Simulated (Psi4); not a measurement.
**Geometry relaxation of N$_{2}$O (charge +1) (part 1 of 4)**

- system: N$_{2}$O, charge +1, multiplicity 2
- method: B3LYP/def2-SVPD, UKS (Psi4 1.11)

The geometry was optimised with B3LYP/def2-SVPD.

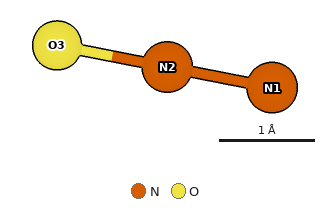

*The input geometry (ball-and-stick view, seen at an oblique angle; atoms are numbered from 1 in the order of the input).*

## Input (calc.py)
```python
import psi4

psi4.set_memory(1600000000)
psi4.set_num_threads(1)
psi4.core.set_output_file('psi4.out', False)

with open('n2o.xyz') as f:
    atoms = ''.join(f.readlines()[2:])
mol = psi4.geometry('1 2\n' + atoms + 'symmetry c1')

psi4.set_options({
    'basis': 'def2-SVPD',
    'reference': 'uks',
    'geom_maxiter': 50,
})

energy_value, wavefunction = psi4.optimize('b3lyp', molecule=mol, return_wfn=True)
print(f'total energy {energy_value:.8f} hartree = {energy_value * 27.211386:.5f} eV')
mol.save_xyz_file('final.xyz', False)
```

## File n2o.xyz
```
3
N2O
N     -0.516878     1.011362    -0.169552
N     -0.008803     0.017219    -0.002885
O      0.524986    -1.027238     0.172221
```

Launch command:
```bash
python calc.py
```

## The program's output
```
gradient() will perform analytic gradient computation.

   => Loading Basis Set <=

    Name: DEF2-SVPD
    Role: ORBITAL
    Keyword: BASIS

         ---------------------------------------------------------
                                   SCF
                              UKS Reference
                        1 Threads,   1525 MiB Core
         ---------------------------------------------------------

  ==> Geometry <==

    Molecular point group: c1
    Full point group: C_inf_v

    Geometry (in Angstrom), charge = 1, multiplicity = 2:

       Center              X                  Y                   Z               Mass
    ------------   -----------------  -----------------  -----------------  -----------------
         N           -0.000000035019     0.000001403922     1.200688920901    14.003074004430
         N           -0.000000035019     0.000001403922     0.071867234821    14.003074004430
         O            0.000000061315    -0.000002458184    -1.114085223160    15.994914619570

  Running in c1 symmetry.

  Rotational constants: A = ************  B =      0.42026  C =      0.42026 [cm^-1]
  Rotational constants: A = ************  B =  12599.01757  C =  12599.01757 [MHz]
  Nuclear repulsion =   60.760101787700521

  Charge       = 1
  Multiplicity = 2
  Electrons    = 21
  Nalpha       = 11
  Nbeta        = 10

  ==> Algorithm <==

  SCF Algorithm Type is DF.
  DIIS enabled.
  MOM disabled.
  Fractional occupation disabled.
  Guess Type is SAD.
  Energy threshold   = 1.00e-08
  Density threshold  = 1.00e-08
  Integral threshold = 1.00e-12

  ==> Primary Basis <==

  Basis Set: DEF2-SVPD
    Blend: DEF2-SVPD
    Number of shells: 25
    Number of basis functions: 63
    Number of Cartesian functions: 69
    Spherical Harmonics?: true
    Max angular momentum: 2

  ==> DFT Potential <==

   => LibXC <=

    Version 7.1.2

   => Composite Functional: B3LYP <=

    B3LYP Hyb-GGA Exchange-Correlation Functional

    Deriv               =              1
    GGA                 =           TRUE
    Meta                =          FALSE

    Exchange Hybrid     =           TRUE
    MP2 Hybrid          =          FALSE

   => Exchange Functionals <=

    0.0800   Slater exchange
    0.7200         Becke 88

   => Exact (HF) Exchange <=

    0.2000               HF

   => Correlation Functionals <=

    0.1900   Vosko, Wilk & Nusair (VWN5_RPA)
    0.8100   Lee, Yang & Parr

   => LibXC Density Thresholds  <==

    XC_HYB_GGA_XC_B3LYP:  1.00E-15

   => Molecular Quadrature <=

    Radial Scheme          =       TREUTLER
    Pruning Scheme         =           NONE
    Nuclear Scheme         =       TREUTLER

    Blocking Scheme        =         OCTREE
    BS radius alpha        =              1
    Pruning alpha          =              1
    Radial Points          =             75
    Spherical Points       =            302
    Total Points           =          66186
    Total Blocks           =            566
    Max Points             =            256
    Max Functions          =             63
    Weights Tolerance      =       1.00E-15

   => Loading Basis Set <=

    Name: (DEF2-SVPD AUX)
    Role: JKFIT
    Keyword: DF_BASIS_SCF

  ==> Integral Setup <==

  DFHelper Memory: AOs need 0.008 GiB; user supplied 1.004 GiB.
  SCF_SUBTYPE=INCORE selected. In-core MEM_DF algorithm will be used.
  Using in-core AOs.

  ==> MemDFJK: Density-Fitted J/K Matrices <==

    J tasked:                   Yes
    K tasked:                   Yes
    wK tasked:                   No
    Memory [MiB]:              1028
    Algorithm:                 Core
    Schwarz Cutoff:           1E-12
    Mask sparsity (%):       0.0504
    Fitting Condition:        1E-10

   => Auxiliary Basis Set <=

  Basis Set: (DEF2-SVPD AUX)
    Blend: DEF2-UNIVERSAL-JKFIT
    Number of shells: 75
    Number of basis functions: 231
    Number of Cartesian functions: 279
    Spherical Harmonics?: true
    Max angular momentum: 4

  Cached 100.0% of DFT collocation blocks in 0.114 [GiB].

  Minimum eigenvalue in the overlap matrix is 2.4428629820E-04.
  Reciprocal condition number of the overlap matrix is 4.1457789165E-05.
    Using symmetric orthogonalization.

  ==> Pre-Iterations <==

  SCF Guess: Superposition of Atomic Densities via on-the-fly atomic UHF (no occupation information).

   -------------------------
    Irrep   Nso     Nmo
   -------------------------
     A         63      63
   -------------------------
    Total      63      63
   -------------------------

  ==> Iterations <==

                           Total Energy        Delta E     RMS |[F,P]|

   @DF-UKS iter SAD:  -184.30143013323467   -1.84301e+02   0.00000e+00
   @DF-UKS iter   1:  -184.00618107816254    2.95249e-01   5.08180e-03 DIIS/ADIIS
   @DF-UKS iter   2:  -183.89282918655655    1.13352e-01   1.02052e-02 DIIS/ADIIS
   @DF-UKS iter   3:  -184.04794037163057   -1.55111e-01   1.74269e-03 DIIS/ADIIS
   @DF-UKS iter   4:  -184.04933764948791   -1.39728e-03   1.51571e-03 DIIS/ADIIS
   @DF-UKS iter   5:  -184.05338318521061   -4.04554e-03   1.35482e-04 DIIS/ADIIS
   @DF-UKS iter   6:  -184.05347446216879   -9.12770e-05   4.57132e-05 DIIS
   @DF-UKS iter   7:  -184.05348555703611   -1.10949e-05   1.07468e-05 DIIS
   @DF-UKS iter   8:  -184.05348608492318   -5.27887e-07   3.58568e-06 DIIS
   @DF-UKS iter   9:  -184.05348619925925   -1.14336e-07   1.66846e-06 DIIS
   @DF-UKS iter  10:  -184.05348622922102   -2.99618e-08   5.93353e-07 DIIS
   @DF-UKS iter  11:  -184.05348623473500   -5.51398e-09   1.16235e-07 DIIS
   @DF-UKS iter  12:  -184.05348623489704   -1.62032e-10   2.03938e-08 DIIS
   @DF-UKS iter  13:  -184.05348623489908   -2.04636e-12   2.74913e-09 DIIS
  Energy and wave function converged.

  ==> Post-Iterations <==

   Electrons on quadrature grid:
      Nalpha   =   11.0000000573 ; deviation = 5.729e-08
      Nbeta    =   10.0000001392 ; deviation = 1.392e-07
      Ntotal   =   21.0000001965 ; deviation = 1.965e-07

   @Spin Contamination Metric:   1.939200234E-02
   @S^2 Expected:                7.500000000E-01
   @S^2 Observed:                7.693920023E-01
   @S   Expected:                5.000000000E-01
   @S   Observed:                5.000000000E-01

    Orbital Energies [Eh]
    ---------------------

    Alpha Occupied:

       1A    -19.691353     2A    -14.925751     3A    -14.844403
       4A     -1.638145     5A     -1.481807     6A     -0.988668
       7A     -0.960176     8A     -0.934336     9A     -0.831009
      10A     -0.772256    11A     -0.730466

    Alpha Virtual:

      12A     -0.400624    13A     -0.379707    14A     -0.263323
      15A     -0.113169    16A     -0.107234    17A     -0.102275
      18A     -0.086171    19A     -0.026476    20A      0.020760
      21A      0.020899    22A      0.045594    23A      0.115921
      24A      0.124222    25A      0.186192    26A      0.196748
      27A      0.197895    28A      0.220208    29A      0.226209
      30A      0.330718    31A      0.355414    32A      0.367040
      33A      0.406751    34A      0.416838    35A      0.417409
      36A      0.483234    37A      0.499722    38A      0.512380
      39A      0.679187    40A      0.753390    41A      0.957505
      42A      0.968324    43A      1.002069    44A      1.174024
      45A      1.187273    46A      1.201197    47A      1.238597
      48A      1.484958    49A      1.501566    50A      1.672673
      51A      1.692654    52A      1.692737    53A      2.039511
      54A      2.039563    55A      2.180410    56A      2.209653
      57A      2.369831    58A      2.370338    59A      2.529638
      60A      3.117775    61A      3.156952    62A      3.182141
      63A      3.817293

    Beta Occupied:

       1A    -19.671431     2A    -14.929466     3A    -14.834887
       4A     -1.614018     5A     -1.454785     6A     -0.960377
       7A     -0.929801     8A     -0.910357     9A     -0.814354
      10A     -0.712384

    Beta Virtual:

      11A     -0.603406    12A     -0.374670    13A     -0.348571
      14A     -0.254346    15A     -0.108531    16A     -0.101376
      17A     -0.100020    18A     -0.082977    19A     -0.025182
      20A      0.023473    21A      0.023853    22A      0.048070
      23A      0.126145    24A      0.129790    25A      0.189089
      26A      0.203690    27A      0.204367    28A      0.223980
      29A      0.225819    30A      0.332713    31A      0.368252
      32A      0.368523    33A      0.413190    34A      0.419076
      35A      0.419659    36A      0.494917    37A      0.514639
      38A      0.517996    39A      0.685379    40A      0.758634
      41A      0.969726    42A      0.970453    43A      1.007734
      44A      1.193672    45A      1.210538    46A      1.225326
      47A      1.243260    48A      1.502743    49A      1.503634
      50A      1.691926    51A      1.700406    52A      1.701348
      53A      2.062207    54A      2.064055    55A      2.216702
      56A      2.223080    57A      2.422374    58A      2.426679
      59A      2.543113    60A      3.135372    61A      3.186444
      62A      3.188624    63A      3.826093

    Final Occupation by Irrep:
              A
    DOCC [    10 ]
    SOCC [     1 ]
    NA   [    11 ]
    NB   [    10 ]

  @DF-UKS Final Energy:  -184.05348623489908

   => Energetics <=

    Nuclear Repulsion Energy =             60.7601017877005205
    One-Electron Energy =                -362.2930983512658827
    Two-Electron Energy =                 135.1525741251818431
    DFT Exchange-Correlation Energy =     -17.6730637965155744
    Empirical Dispersion Energy =           0.0000000000000000
    VV10 Nonlocal Energy =                  0.0000000000000000
    Total Energy =                       -184.0534862348990828

  UHF NO Occupations:
  HONO-2 :    9  A 1.9996522
  HONO-1 :   10  A 1.9913038
  HONO-0 :   11  A 1.0000000
  LUNO+0 :   12  A 0.0086962
  LUNO+1 :   13  A 0.0003478
  LUNO+2 :   14  A 0.0003472
  LUNO+3 :   15  A 0.0001927

Computation Completed

Properties will be evaluated at   0.000000,   0.000000,   0.000000 [a0]

Properties computed using the SCF density matrix

 Multipole Moments:

 ------------------------------------------------------------------------------------
     Multipole            Electronic (a.u.)      Nuclear  (a.u.)        Total (a.u.)
 ------------------------------------------------------------------------------------

 L = 1.  Multiply by 2.5417464519 to convert [e a0] to [Debye]
 Dipole X            :         -0.0000000            0.0000000           -0.0000000
 Dipole Y            :          0.0000011           -0.0000000            0.0000011
 Dipole Z            :          0.0721650           -0.0090493            0.0631157
 Magnitude           :                                                    0.0631157

 ------------------------------------------------------------------------------------

	total time  =          5 seconds =       0.08 minutes

         ------------------------------------------------------------
                                   SCF GRAD
         ------------------------------------------------------------

  ==> Geometry <==

    Molecular point group: c1
    Full point group: C_inf_v

    Geometry (in Angstrom), charge = 1, multiplicity = 2:

       Center              X                  Y                   Z               Mass
    ------------   -----------------  -----------------  -----------------  -----------------
         N           -0.000000035019     0.000001403922     1.200688920901    14.003074004430
         N           -0.000000035019     0.000001403922     0.071867234821    14.003074004430
         O            0.000000061315    -0.000002458184    -1.114085223160    15.994914619570

  Nuclear repulsion =   60.760101787700521

  ==> Basis Set <==

  Basis Set: DEF2-SVPD
    Blend: DEF2-SVPD
    Number of shells: 25
    Number of basis functions: 63
    Number of Cartesian functions: 69
    Spherical Harmonics?: true
    Max angular momentum: 2

  ==> DFJKGrad: Density-Fitted SCF Gradients <==

    Gradient:                    1
    J tasked:                  Yes
    K tasked:                  Yes
    wK tasked:                  No
    Integrals threads:           1
    Memory [MiB]:             1144
    Schwarz Cutoff:          1E-12
    Fitting Condition:       1E-10

   => Auxiliary Basis Set <=

  Basis Set: (DEF2-SVPD AUX)
    Blend: DEF2-UNIVERSAL-JKFIT
    Number of shells: 75
    Number of basis functions: 231
    Number of Cartesian functions: 279
    Spherical Harmonics?: true
    Max angular momentum: 4

   => Molecular Quadrature <=

    Radial Scheme          =       TREUTLER
    Pruning Scheme         =           NONE
    Nuclear Scheme         =       TREUTLER

    Blocking Scheme        =         OCTREE
    BS radius alpha        =              1
    Pruning alpha          =              1
    Radial Points          =             75
    Spherical Points       =            302
    Total Points           =          66186
    Total Blocks           =            566
    Max Points             =            256
    Max Functions          =             63
    Weights Tolerance      =       1.00E-15

  -Total Gradient:
     Atom            X                  Y                   Z
    ------   -----------------  -----------------  -----------------
       1        0.000000003732    -0.000000127037    -0.031002548880
       2       -0.000000006680     0.000000223709     0.023605373733
       3        0.000000002937    -0.000000096246     0.007406948649

	total time  =          1 seconds =       0.02 minutes

    			-----------------------------------------

    			 OPTKING 3.0: for geometry optimizations

    			        with contributions from

    			-----------------------------------------

	                            ===> Fragment 1 <==

	 Z (Atomic Numbers)          Masses                          Geom
	       7.000000            14.003074         -0.00000007  0.00000265  2.26897322
	       7.000000            14.003074         -0.00000007  0.00000265  0.13580939
	       8.000000            15.994915          0.00000012 -0.00000465 -2.10531595

	 - Coordinate -           - BOHR/RAD -       - ANG/DEG -
	 R(1,2)           =         2.133164           1.128822
	 R(2,3)           =         2.241125           1.185952
	 L(1,2,3)         =         3.141593         179.999995
	 l(1,2,3)         =         3.141596         180.000187
```

Time and hardware: the Psi4 run behind this (3 atoms in its input) took 31 s of wall time on one thread of Intel Xeon Platinum 8259CL (Skylake/Cascade Lake). The host was shared with other jobs.
